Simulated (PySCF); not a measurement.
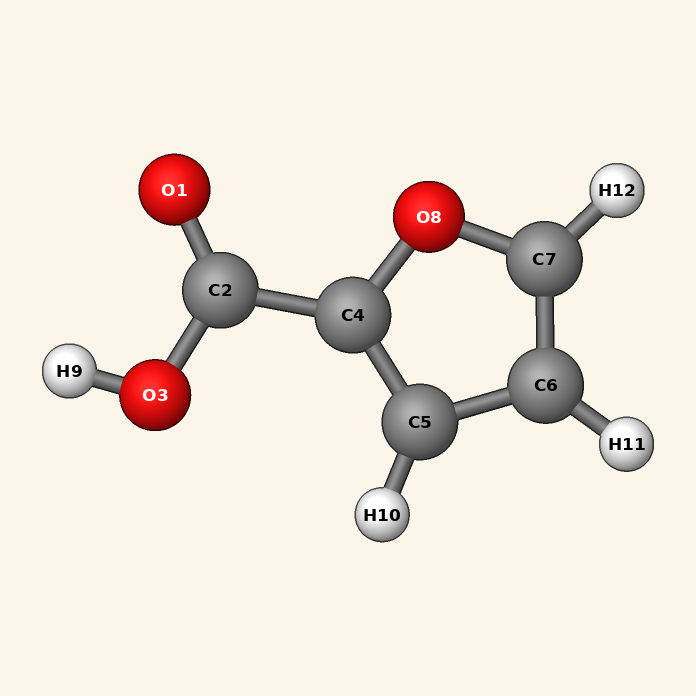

The computed structure is the end point of a PBE0-D3(BJ)/def2-SVP optimisation. No frequency run is at hand to confirm it as a minimum. Level of theory: GIAO PBE0/pcSseg-1 NMR shielding, non-relativistic, gas phase (PySCF 2.14.0). Principal shieldings σ11 ≤ σ22 ≤ σ33, span Ω = σ33 − σ11, skew κ = 3(σiso − σ22)/Ω.

> Which O atom has the most anisotropic shielding?

O1, with a span of 574 ppm.

Give the shielding tensors of the O atoms.

```csv
atom,σ11,σ22,σ33,σiso,Ω,κ
O1,−289.4,−214.6,284.9,−73.0,574.3,0.74
O3,−1.0,147.8,265.5,137.4,266.5,−0.12
O8,−135.9,−53.9,253.6,21.3,389.5,0.58
```

Shieldings and span in ppm.

Run time: the PBE0/pcSseg-1 NMR shielding run behind this (12 atoms in its input) took 12 s of wall time on one thread (processor not recorded).
